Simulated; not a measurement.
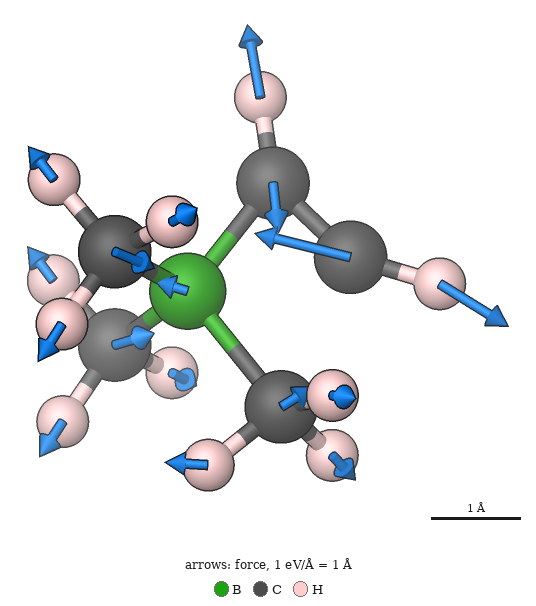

Starting geometry of C5H11B with the computed forces as blue arrows. Style: ball-and-stick. Shown from a free direction.

The reaction that was planned forms B1–C5, C2–C6 and breaks B1–C2 (atoms numbered from 1 in input order).

Level of theory: RKS PBE0-D4/def2-SVP. Settings: held fixed: the distance between atoms 1 (B) and 5 (C), the distance between atoms 2 (C) and 6 (C), the distance between atoms 1 (B) and 2 (C), counting from 1; force threshold 0.04 eV/Å; at most 150 steps.

Is this structure relaxed? If not, where do the atoms go?

Answer. It isn't relaxed: the largest force vector, on a C atom, is 1.13 eV/Å. The final displacements follow the starting forces only in part (cosine between the two patterns 0.40). The energy falls by 2.03 kcal/mol in 2 geometry steps. The largest force component left free by the constraints goes from 0.86 to 0.034 eV/Å. The largest move after the best rigid fit is that of an H atom, 0.11 Å. Largest moves by element: H 0.11 Å, C 0.03 Å, B 0.02 Å. Near-neighbour distances that change, for instance: C–H 1.061 → 1.085 Å, C–H 1.089 → 1.102 Å, B–C 1.620 → 1.614 Å. Bond angles that change, for instance: B–C–H 94.1° → 88.5°. The run took roughly 29 core-seconds on a shared host.

Hardware: 4 threads of AMD EPYC 7R13. The machine was shared, and the program was a development build.
